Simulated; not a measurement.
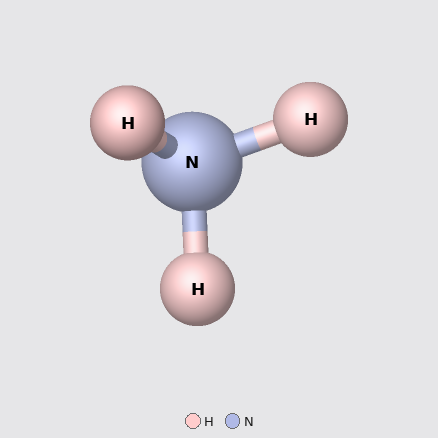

Every bond is drawn as one stick, whatever its order.

Computed geometry: PBE0-D4/def2-TZVP optimisation.

**Which formula does it have?**

NH₃, 4 atoms: 1 nitrogen and 3 hydrogen.

**How many atoms are distinct by symmetry?**

2: 3 H, 1 N.

**How many bonds of each kind are drawn?**

3 N–H. Sticks follow a distance rule.

Timing: the PBE0-D4/def2-TZVP relaxation behind this (4 atoms in its input) needed 4.5 s of wall time on 4 threads of AMD EPYC. The host was shared, and the program was a development build.
